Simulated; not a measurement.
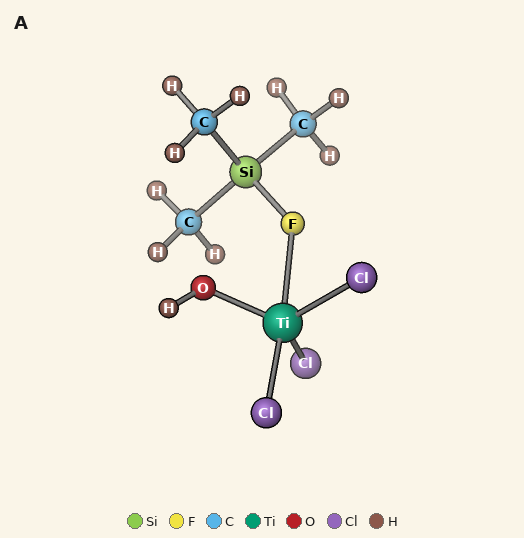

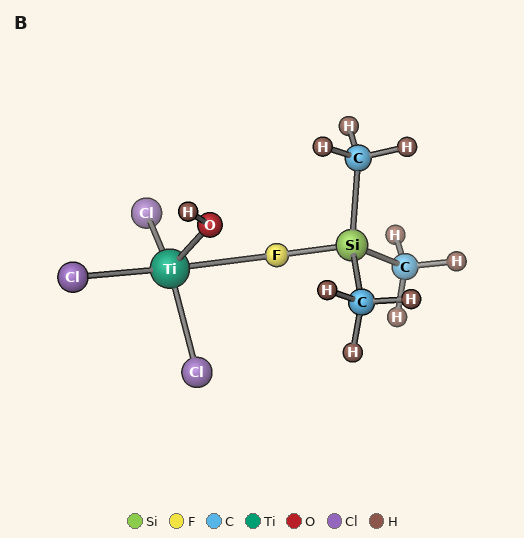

Distant atoms are faded towards the background colour. Charge 0, singlet. The geometry was computed by an optimisation with PBE0-D4/def2-TZVP.

Q: How are A and B related: the same structure turned, mirror images, conformers, diastereomers or constitutional isomers?

A: They are mirror images that no rotation superimposes: the geometry of C3H10Cl3FOSiTi is chiral (C1). Their energies are equal.

Time and hardware: the PBE0-D4/def2-TZVP run behind this took 32 s of wall time on one NVIDIA H100 GPU, with 11 threads of AMD EPYC 7R13. Shared host; development build.
